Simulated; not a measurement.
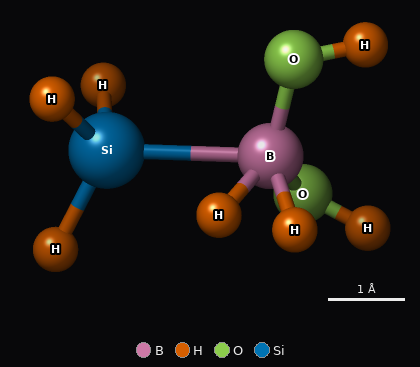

Fig. 1: The starting structure (ball-and-stick view, seen at a tilt). Bond lengths as drawn: B–H 1.30 to 1.39 Å, B–O 1.42 to 1.43 Å, B–Si 2.17 Å, H–O 0.97 to 0.98 Å and H–Si 1.50 Å.

Molecular dynamics, with input and output: BSiH$_{7}$O$_{2}$ (part 1 of 3)

The run: molecular dynamics of BSiH$_{7}$O$_{2}$. Method and program: RKS PBE-D4/6-31G*.

It belongs to a series of runs on one base structure; here: dynamics from the highest image of the converged band.

Input
```yaml
crystal:
  periodic: [false, false, false]
  atoms:
    - { symbol: B, position_ang: [0.043936, 0.178886, 0.181414] }
    - { symbol: H, position_ang: [-0.386658, -0.571646, 1.263832] }
    - { symbol: O, position_ang: [1.416802, -0.103059, -0.060138] }
    - { symbol: H, position_ang: [1.490027, -0.910662, -0.604417] }
    - { symbol: O, position_ang: [-1.004223, 0.127429, -0.785942] }
    - { symbol: H, position_ang: [-1.402591, -0.760828, -0.83702] }
    - { symbol: Si, position_ang: [0.084808, 2.269745, 0.770229] }
    - { symbol: H, position_ang: [1.235361, 2.668092, 1.646735] }
    - { symbol: H, position_ang: [0.265979, 2.843747, -0.601715] }
    - { symbol: H, position_ang: [-1.186537, 2.807376, 1.365056] }
    - { symbol: H, position_ang: [-0.256703, 0.440622, 1.415365] }
basis:
  gaussian: { orbitals: "6-31G*" }
hamiltonian:
  xc: pbe
  dispersion: d4
md:
  timestep: 0.5
  n_steps: 192
  ensemble: nve
  temperature: 100.0
  initial_velocities: maxwell_boltzmann
  seed: 9495
```

Hardware: 1 thread of Arm Neoverse V2, 24 GiB of memory available, shared host.

Launch command:
```bash
dft run input.yaml --threads 1 --pin off --max-ram 2048MiB --backend cpu --events-out ev --progress --plain --runs-dir out
```

Output
```
Engine: dft, aarch64-unknown-linux-gnu
Functional definition: PBE
  parameter kappa = 0.804
  parameter beta = 0.06672455060314922
  exchange = pbe_x(kappa = kappa, mu = beta*pi^2/3)
  correlation = pbe_c(beta = beta)
941 factors; their error is unknown
mean field evaluation 1: about -12742.5857 eV, gradient 6.8e1 eV
mean field evaluation 2: about -12695.3149 eV, gradient 1.6e2 eV
mean field evaluation 4: about -12750.8460 eV, gradient 7.4e0 eV
mean field evaluation 8: about -12750.9749 eV, gradient 2.1e-1 eV
mean field evaluation 16: about -12750.9090 eV, gradient 7.1e-5 eV
mean field -12750.90904417 eV, -468.5872644966 hartree, gradient 7.1e-5 eV, S^2 0.000000; 0 other end points of the search recorded, 0 dependent functions left out
the calculation of the forces begins
reference -12750.90907841 eV, -468.5872657549 hartree; 21, 21 occupied and 57, 57 virtual orbitals, 941 factors
md step     0: t =     0.00 fs  T =   100.0 K  F+E_penalty+E_count = -12751.09653295 eV  E_kin = 0.116334 eV  conserved = -12750.98019895 eV  (26 SCF iters)
these checks for a lower state are left out or cut short: starts, cluster_reference, orbital_swaps, neighbouring_geometries, increment
941 factors; their error is unknown
mean field -12750.90745177 eV, -468.5872059770 hartree, gradient 1.9e-5 eV, S^2 0.000000; 0 other end points of the search recorded, 0 dependent functions left out
the calculation of the forces begins
reference -12750.90748601 eV, -468.5872072352 hartree; 21, 21 occupied and 57, 57 virtual orbitals, 941 factors
md step     1: t =     0.50 fs  T =    98.8 K  F+E_penalty+E_count = -12751.09513640 eV  E_kin = 0.114956 eV  conserved = -12750.98018071 eV  (28 SCF iters)
[... from here on the SCF iterations and repeated set-up lines of each step are left out, up to the last step ...]
md step     2: t =     1.00 fs  T =    95.5 K  F+E_penalty+E_count = -12751.09119492 eV  E_kin = 0.111060 eV  conserved = -12750.98013530 eV  (28 SCF iters)
md step     3: t =     1.50 fs  T =    90.5 K  F+E_penalty+E_count = -12751.08541469 eV  E_kin = 0.105338 eV  conserved = -12750.98007670 eV  (28 SCF iters)
md step     4: t =     2.00 fs  T =    84.8 K  F+E_penalty+E_count = -12751.07871042 eV  E_kin = 0.098689 eV  conserved = -12750.98002100 eV  (28 SCF iters)
md step     5: t =     2.50 fs  T =    79.1 K  F+E_penalty+E_count = -12751.07195762 eV  E_kin = 0.091978 eV  conserved = -12750.97998009 eV  (28 SCF iters)
md step     6: t =     3.00 fs  T =    73.8 K  F+E_penalty+E_count = -12751.06580101 eV  E_kin = 0.085841 eV  conserved = -12750.97995958 eV  (28 SCF iters)
md step     7: t =     3.50 fs  T =    69.3 K  F+E_penalty+E_count = -12751.06056691 eV  E_kin = 0.080610 eV  conserved = -12750.97995717 eV  (28 SCF iters)
md step     8: t =     4.00 fs  T =    65.6 K  F+E_penalty+E_count = -12751.05630032 eV  E_kin = 0.076336 eV  conserved = -12750.97996387 eV  (29 SCF iters)
md step     9: t =     4.50 fs  T =    62.7 K  F+E_penalty+E_count = -12751.05290732 eV  E_kin = 0.072940 eV  conserved = -12750.97996739 eV  (29 SCF iters)
md step    10: t =     5.00 fs  T =    60.5 K  F+E_penalty+E_count = -12751.05034625 eV  E_kin = 0.070389 eV  conserved = -12750.97995759 eV  (28 SCF iters)
md step    11: t =     5.50 fs  T =    59.2 K  F+E_penalty+E_count = -12751.04878328 eV  E_kin = 0.068852 eV  conserved = -12750.97993169 eV  (28 SCF iters)
md step    12: t =     6.00 fs  T =    59.1 K  F+E_penalty+E_count = -12751.04863176 eV  E_kin = 0.068735 eV  conserved = -12750.97989649 eV  (28 SCF iters)
md step    13: t =     6.50 fs  T =    60.7 K  F+E_penalty+E_count = -12751.05044454 eV  E_kin = 0.070579 eV  conserved = -12750.97986521 eV  (28 SCF iters)
md step    14: t =     7.00 fs  T =    64.4 K  F+E_penalty+E_count = -12751.05471207 eV  E_kin = 0.074862 eV  conserved = -12750.97984964 eV  (29 SCF iters)
md step    15: t =     7.50 fs  T =    70.3 K  F+E_penalty+E_count = -12751.06168664 eV  E_kin = 0.081835 eV  conserved = -12750.97985193 eV  (28 SCF iters)
md step    16: t =     8.00 fs  T =    78.6 K  F+E_penalty+E_count = -12751.07135036 eV  E_kin = 0.091487 eV  conserved = -12750.97986315 eV  (28 SCF iters)
md step    17: t =     8.50 fs  T =    89.1 K  F+E_penalty+E_count = -12751.08355392 eV  E_kin = 0.103686 eV  conserved = -12750.97986834 eV  (28 SCF iters)
md step    18: t =     9.00 fs  T =   101.8 K  F+E_penalty+E_count = -12751.09824737 eV  E_kin = 0.118392 eV  conserved = -12750.97985566 eV  (26 SCF iters)
md step    19: t =     9.50 fs  T =   116.8 K  F+E_penalty+E_count = -12751.11566807 eV  E_kin = 0.135845 eV  conserved = -12750.97982258 eV  (27 SCF iters)
md step    20: t =    10.00 fs  T =   134.6 K  F+E_penalty+E_count = -12751.13638563 eV  E_kin = 0.156609 eV  conserved = -12750.97977698 eV  (28 SCF iters)
md step    21: t =    10.50 fs  T =   156.0 K  F+E_penalty+E_count = -12751.16118386 eV  E_kin = 0.181449 eV  conserved = -12750.97973439 eV  (29 SCF iters)
md step    22: t =    11.00 fs  T =   181.5 K  F+E_penalty+E_count = -12751.19082843 eV  E_kin = 0.211117 eV  conserved = -12750.97971128 eV  (28 SCF iters, 3 dispersion substeps)
md step    23: t =    11.50 fs  T =   211.5 K  F+E_penalty+E_count = -12751.22580366 eV  E_kin = 0.246080 eV  conserved = -12750.97972331 eV  (28 SCF iters, 3 dispersion substeps)
md step    24: t =    12.00 fs  T =   246.1 K  F+E_penalty+E_count = -12751.26609217 eV  E_kin = 0.286312 eV  conserved = -12750.97978000 eV  (29 SCF iters, 3 dispersion substeps)
md step    25: t =    12.50 fs  T =   284.7 K  F+E_penalty+E_count = -12751.31104289 eV  E_kin = 0.331158 eV  conserved = -12750.97988461 eV  (27 SCF iters, 3 dispersion substeps)
md step    26: t =    13.00 fs  T =   326.1 K  F+E_penalty+E_count = -12751.35934245 eV  E_kin = 0.379307 eV  conserved = -12750.98003536 eV  (27 SCF iters, 3 dispersion substeps)
md step    27: t =    13.50 fs  T =   368.6 K  F+E_penalty+E_count = -12751.40907097 eV  E_kin = 0.428843 eV  conserved = -12750.98022794 eV  (27 SCF iters, 3 dispersion substeps)
md step    28: t =    14.00 fs  T =   410.3 K  F+E_penalty+E_count = -12751.45780070 eV  E_kin = 0.477343 eV  conserved = -12750.98045793 eV  (27 SCF iters, 3 dispersion substeps)
md step    29: t =    14.50 fs  T =   448.7 K  F+E_penalty+E_count = -12751.50269727 eV  E_kin = 0.521977 eV  conserved = -12750.98072064 eV  (27 SCF iters, 3 dispersion substeps)
md step    30: t =    15.00 fs  T =   481.1 K  F+E_penalty+E_count = -12751.54062809 eV  E_kin = 0.559625 eV  conserved = -12750.98100312 eV  (27 SCF iters, 3 dispersion substeps)
md step    31: t =    15.50 fs  T =   504.7 K  F+E_penalty+E_count = -12751.56839152 eV  E_kin = 0.587124 eV  conserved = -12750.98126705 eV  (27 SCF iters, 3 dispersion substeps)
md step    32: t =    16.00 fs  T =   517.4 K  F+E_penalty+E_count = -12751.58329827 eV  E_kin = 0.601862 eV  conserved = -12750.98143601 eV  (27 SCF iters, 3 dispersion substeps)
md step    33: t =    16.50 fs  T =   518.2 K  F+E_penalty+E_count = -12751.58428160 eV  E_kin = 0.602877 eV  conserved = -12750.98140434 eV  (27 SCF iters, 3 dispersion substeps)
md step    34: t =    17.00 fs  T =   509.2 K  F+E_penalty+E_count = -12751.57339907 eV  E_kin = 0.592320 eV  conserved = -12750.98107905 eV  (27 SCF iters, 3 dispersion substeps)
md step    35: t =    17.50 fs  T =   495.7 K  F+E_penalty+E_count = -12751.55707338 eV  E_kin = 0.576617 eV  conserved = -12750.98045650 eV  (27 SCF iters, 3 dispersion substeps)
md step    36: t =    18.00 fs  T =   486.7 K  F+E_penalty+E_count = -12751.54593621 eV  E_kin = 0.566244 eV  conserved = -12750.97969223 eV  (27 SCF iters, 3 dispersion substeps)
md step    37: t =    18.50 fs  T =   492.7 K  F+E_penalty+E_count = -12751.55229773 eV  E_kin = 0.573218 eV  conserved = -12750.97908016 eV  (26 SCF iters, 3 dispersion substeps)
md step    38: t =    19.00 fs  T =   521.6 K  F+E_penalty+E_count = -12751.58565506 eV  E_kin = 0.606745 eV  conserved = -12750.97891028 eV  (27 SCF iters, 3 dispersion substeps)
md step    39: t =    19.50 fs  T =   575.2 K  F+E_penalty+E_count = -12751.64849702 eV  E_kin = 0.669201 eV  conserved = -12750.97929565 eV  (27 SCF iters, 3 dispersion substeps)
md step    40: t =    20.00 fs  T =   648.7 K  F+E_penalty+E_count = -12751.73479143 eV  E_kin = 0.754693 eV  conserved = -12750.98009806 eV  (28 SCF iters, 3 dispersion substeps)
md step    41: t =    20.50 fs  T =   731.5 K  F+E_penalty+E_count = -12751.83200427 eV  E_kin = 0.850991 eV  conserved = -12750.98101316 eV  (27 SCF iters, 3 dispersion substeps)
md step    42: t =    21.00 fs  T =   811.3 K  F+E_penalty+E_count = -12751.92554960 eV  E_kin = 0.943802 eV  conserved = -12750.98174784 eV  (27 SCF iters, 3 dispersion substeps)
md step    43: t =    21.50 fs  T =   877.7 K  F+E_penalty+E_count = -12752.00323569 eV  E_kin = 1.021092 eV  conserved = -12750.98214391 eV  (28 SCF iters, 3 dispersion substeps)
md step    44: t =    22.00 fs  T =   924.6 K  F+E_penalty+E_count = -12752.05783952 eV  E_kin = 1.075649 eV  conserved = -12750.98219022 eV  (27 SCF iters, 3 dispersion substeps)
md step    45: t =    22.50 fs  T =   950.3 K  F+E_penalty+E_count = -12752.08750702 eV  E_kin = 1.105542 eV  conserved = -12750.98196509 eV  (27 SCF iters, 3 dispersion substeps)
md step    46: t =    23.00 fs  T =   956.9 K  F+E_penalty+E_count = -12752.09472812 eV  E_kin = 1.113153 eV  conserved = -12750.98157532 eV  (28 SCF iters, 3 dispersion substeps)
md step    47: t =    23.50 fs  T =   948.7 K  F+E_penalty+E_count = -12752.08477752 eV  E_kin = 1.103657 eV  conserved = -12750.98112058 eV  (27 SCF iters, 3 dispersion substeps)
md step    48: t =    24.00 fs  T =   931.4 K  F+E_penalty+E_count = -12752.06419180 eV  E_kin = 1.083512 eV  conserved = -12750.98068008 eV  (28 SCF iters, 3 dispersion substeps)
md step    49: t =    24.50 fs  T =   910.5 K  F+E_penalty+E_count = -12752.03951668 eV  E_kin = 1.059208 eV  conserved = -12750.98030876 eV  (28 SCF iters, 3 dispersion substeps)
md step    50: t =    25.00 fs  T =   890.8 K  F+E_penalty+E_count = -12752.01639583 eV  E_kin = 1.036358 eV  conserved = -12750.98003796 eV  (28 SCF iters, 3 dispersion substeps)
md step    51: t =    25.50 fs  T =   876.1 K  F+E_penalty+E_count = -12751.99903173 eV  E_kin = 1.019158 eV  conserved = -12750.97987330 eV  (28 SCF iters, 3 dispersion substeps)
md step    52: t =    26.00 fs  T =   868.4 K  F+E_penalty+E_count = -12751.99004282 eV  E_kin = 1.010244 eV  conserved = -12750.97979898 eV  (28 SCF iters, 3 dispersion substeps)
md step    53: t =    26.50 fs  T =   868.9 K  F+E_penalty+E_count = -12751.99066103 eV  E_kin = 1.010874 eV  conserved = -12750.97978725 eV  (29 SCF iters, 3 dispersion substeps)
md step    54: t =    27.00 fs  T =   877.9 K  F+E_penalty+E_count = -12752.00112889 eV  E_kin = 1.021318 eV  conserved = -12750.97981116 eV  (29 SCF iters, 3 dispersion substeps)
md step    55: t =    27.50 fs  T =   895.1 K  F+E_penalty+E_count = -12752.02110989 eV  E_kin = 1.041256 eV  conserved = -12750.97985385 eV  (28 SCF iters, 3 dispersion substeps)
md step    56: t =    28.00 fs  T =   919.8 K  F+E_penalty+E_count = -12752.04996102 eV  E_kin = 1.070049 eV  conserved = -12750.97991188 eV  (26 SCF iters, 3 dispersion substeps)
md step    57: t =    28.50 fs  T =   951.4 K  F+E_penalty+E_count = -12752.08680118 eV  E_kin = 1.106809 eV  conserved = -12750.97999255 eV  (29 SCF iters, 3 dispersion substeps)
md step    58: t =    29.00 fs  T =   988.8 K  F+E_penalty+E_count = -12752.13040227 eV  E_kin = 1.150294 eV  conserved = -12750.98010841 eV  (28 SCF iters, 3 dispersion substeps)
md step    59: t =    29.50 fs  T =  1030.4 K  F+E_penalty+E_count = -12752.17898521 eV  E_kin = 1.198712 eV  conserved = -12750.98027325 eV  (29 SCF iters, 3 dispersion substeps)
md step    60: t =    30.00 fs  T =  1074.1 K  F+E_penalty+E_count = -12752.23000798 eV  E_kin = 1.249512 eV  conserved = -12750.98049555 eV  (28 SCF iters, 3 dispersion substeps)
md step    61: t =    30.50 fs  T =  1116.8 K  F+E_penalty+E_count = -12752.28003815 eV  E_kin = 1.299264 eV  conserved = -12750.98077416 eV  (27 SCF iters, 3 dispersion substeps)
md step    62: t =    31.00 fs  T =  1155.1 K  F+E_penalty+E_count = -12752.32481273 eV  E_kin = 1.343722 eV  conserved = -12750.98109097 eV  (27 SCF iters, 3 dispersion substeps)
md step    63: t =    31.50 fs  T =  1184.7 K  F+E_penalty+E_count = -12752.35960386 eV  E_kin = 1.378200 eV  conserved = -12750.98140378 eV  (28 SCF iters, 3 dispersion substeps)
md step    64: t =    32.00 fs  T =  1202.0 K  F+E_penalty+E_count = -12752.37995347 eV  E_kin = 1.398310 eV  conserved = -12750.98164311 eV  (28 SCF iters, 3 dispersion substeps)
md step    65: t =    32.50 fs  T =  1204.3 K  F+E_penalty+E_count = -12752.38277263 eV  E_kin = 1.401055 eV  conserved = -12750.98171785 eV  (28 SCF iters, 3 dispersion substeps)
md step    66: t =    33.00 fs  T =  1191.5 K  F+E_penalty+E_count = -12752.36769389 eV  E_kin = 1.386153 eV  conserved = -12750.98154045 eV  (28 SCF iters, 3 dispersion substeps)
md step    67: t =    33.50 fs  T =  1166.7 K  F+E_penalty+E_count = -12752.33829975 eV  E_kin = 1.357227 eV  conserved = -12750.98107229 eV  (28 SCF iters, 3 dispersion substeps)
md step    68: t =    34.00 fs  T =  1136.5 K  F+E_penalty+E_count = -12752.30253479 eV  E_kin = 1.322152 eV  conserved = -12750.98038252 eV  (28 SCF iters, 3 dispersion substeps)
md step    69: t =    34.50 fs  T =  1110.4 K  F+E_penalty+E_count = -12752.27148666 eV  E_kin = 1.291812 eV  conserved = -12750.97967422 eV  (28 SCF iters, 3 dispersion substeps)
md step    70: t =    35.00 fs  T =  1097.7 K  F+E_penalty+E_count = -12752.25623991 eV  E_kin = 1.277014 eV  conserved = -12750.97922586 eV  (27 SCF iters, 3 dispersion substeps)
md step    71: t =    35.50 fs  T =  1104.1 K  F+E_penalty+E_count = -12752.26373243 eV  E_kin = 1.284485 eV  conserved = -12750.97924763 eV  (29 SCF iters, 3 dispersion substeps)
md step    72: t =    36.00 fs  T =  1129.5 K  F+E_penalty+E_count = -12752.29368714 eV  E_kin = 1.313939 eV  conserved = -12750.97974860 eV  (28 SCF iters, 3 dispersion substeps)
md step    73: t =    36.50 fs  T =  1167.3 K  F+E_penalty+E_count = -12752.33850481 eV  E_kin = 1.357982 eV  conserved = -12750.98052318 eV  (28 SCF iters, 3 dispersion substeps)
md step    74: t =    37.00 fs  T =  1207.7 K  F+E_penalty+E_count = -12752.38627021 eV  E_kin = 1.404991 eV  conserved = -12750.98127889 eV  (29 SCF iters, 3 dispersion substeps)
md step    75: t =    37.50 fs  T =  1240.6 K  F+E_penalty+E_count = -12752.42508456 eV  E_kin = 1.443292 eV  conserved = -12750.98179274 eV  (26 SCF iters, 3 dispersion substeps)
md step    76: t =    38.00 fs  T =  1258.9 K  F+E_penalty+E_count = -12752.44647712 eV  E_kin = 1.464491 eV  conserved = -12750.98198611 eV  (27 SCF iters, 3 dispersion substeps)
md step    77: t =    38.50 fs  T =  1259.2 K  F+E_penalty+E_count = -12752.44673701 eV  E_kin = 1.464834 eV  conserved = -12750.98190348 eV  (27 SCF iters, 3 dispersion substeps)
md step    78: t =    39.00 fs  T =  1241.9 K  F+E_penalty+E_count = -12752.42640353 eV  E_kin = 1.444759 eV  conserved = -12750.98164497 eV  (27 SCF iters, 3 dispersion substeps)
md step    79: t =    39.50 fs  T =  1209.9 K  F+E_penalty+E_count = -12752.38884885 eV  E_kin = 1.407540 eV  conserved = -12750.98130874 eV  (28 SCF iters, 3 dispersion substeps)
md step    80: t =    40.00 fs  T =  1167.2 K  F+E_penalty+E_count = -12752.33881489 eV  E_kin = 1.357853 eV  conserved = -12750.98096210 eV  (27 SCF iters, 3 dispersion substeps)
md step    81: t =    40.50 fs  T =  1118.1 K  F+E_penalty+E_count = -12752.28137430 eV  E_kin = 1.300738 eV  conserved = -12750.98063630 eV  (27 SCF iters, 3 dispersion substeps)
md step    82: t =    41.00 fs  T =  1066.8 K  F+E_penalty+E_count = -12752.22140749 eV  E_kin = 1.241070 eV  conserved = -12750.98033761 eV  (27 SCF iters, 3 dispersion substeps)
md step    83: t =    41.50 fs  T =  1017.2 K  F+E_penalty+E_count = -12752.16344725 eV  E_kin = 1.183383 eV  conserved = -12750.98006396 eV  (27 SCF iters, 3 dispersion substeps)
md step    84: t =    42.00 fs  T =   972.9 K  F+E_penalty+E_count = -12752.11166141 eV  E_kin = 1.131843 eV  conserved = -12750.97981882 eV  (28 SCF iters, 3 dispersion substeps)
md step    85: t =    42.50 fs  T =   937.1 K  F+E_penalty+E_count = -12752.06978148 eV  E_kin = 1.090165 eV  conserved = -12750.97961690 eV  (26 SCF iters, 3 dispersion substeps)
md step    86: t =    43.00 fs  T =   912.4 K  F+E_penalty+E_count = -12752.04089273 eV  E_kin = 1.061413 eV  conserved = -12750.97947976 eV  (28 SCF iters, 3 dispersion substeps)
md step    87: t =    43.50 fs  T =   900.6 K  F+E_penalty+E_count = -12752.02713379 eV  E_kin = 1.047708 eV  conserved = -12750.97942555 eV  (27 SCF iters, 3 dispersion substeps)
md step    88: t =    44.00 fs  T =   902.6 K  F+E_penalty+E_count = -12752.02943803 eV  E_kin = 1.049977 eV  conserved = -12750.97946104 eV  (27 SCF iters, 3 dispersion substeps)
md step    89: t =    44.50 fs  T =   917.9 K  F+E_penalty+E_count = -12752.04742647 eV  E_kin = 1.067846 eV  conserved = -12750.97958091 eV  (28 SCF iters, 3 dispersion substeps)
md step    90: t =    45.00 fs  T =   945.3 K  F+E_penalty+E_count = -12752.07946100 eV  E_kin = 1.099685 eV  conserved = -12750.97977594 eV  (28 SCF iters, 3 dispersion substeps)
md step    91: t =    45.50 fs  T =   982.3 K  F+E_penalty+E_count = -12752.12277221 eV  E_kin = 1.142734 eV  conserved = -12750.98003820 eV  (27 SCF iters, 3 dispersion substeps)
md step    92: t =    46.00 fs  T =  1025.7 K  F+E_penalty+E_count = -12752.17358880 eV  E_kin = 1.193227 eV  conserved = -12750.98036207 eV  (27 SCF iters, 3 dispersion substeps)
md step    93: t =    46.50 fs  T =  1071.5 K  F+E_penalty+E_count = -12752.22726431 eV  E_kin = 1.246527 eV  conserved = -12750.98073685 eV  (28 SCF iters, 3 dispersion substeps)
md step    94: t =    47.00 fs  T =  1115.2 K  F+E_penalty+E_count = -12752.27850143 eV  E_kin = 1.297369 eV  conserved = -12750.98113207 eV  (27 SCF iters, 3 dispersion substeps)
md step    95: t =    47.50 fs  T =  1152.2 K  F+E_penalty+E_count = -12752.32186575 eV  E_kin = 1.340381 eV  conserved = -12750.98148487 eV  (26 SCF iters, 3 dispersion substeps)
md step    96: t =    48.00 fs  T =  1178.6 K  F+E_penalty+E_count = -12752.35277463 eV  E_kin = 1.371078 eV  conserved = -12750.98169616 eV  (27 SCF iters, 3 dispersion substeps)
md step    97: t =    48.50 fs  T =  1192.6 K  F+E_penalty+E_count = -12752.36899278 eV  E_kin = 1.387344 eV  conserved = -12750.98164900 eV  (28 SCF iters, 3 dispersion substeps)
md step    98: t =    49.00 fs  T =  1195.7 K  F+E_penalty+E_count = -12752.37231733 eV  E_kin = 1.391057 eV  conserved = -12750.98126081 eV  (28 SCF iters, 3 dispersion substeps)
md step    99: t =    49.50 fs  T =  1194.0 K  F+E_penalty+E_count = -12752.36964281 eV  E_kin = 1.389077 eV  conserved = -12750.98056616 eV  (28 SCF iters, 3 dispersion substeps)
md step   100: t =    50.00 fs  T =  1197.0 K  F+E_penalty+E_count = -12752.37224234 eV  E_kin = 1.392471 eV  conserved = -12750.97977129 eV  (27 SCF iters, 3 dispersion substeps)
md step   101: t =    50.50 fs  T =  1214.9 K  F+E_penalty+E_count = -12752.39254622 eV  E_kin = 1.413337 eV  conserved = -12750.97920935 eV  (27 SCF iters, 3 dispersion substeps)
```

Cost: the PBE-D4/6-31G* dynamics run behind this (11 atoms in its input) took 7.8 min (wall time) on one thread of Arm Neoverse V2. The machine was shared with other jobs. The program was a development build.
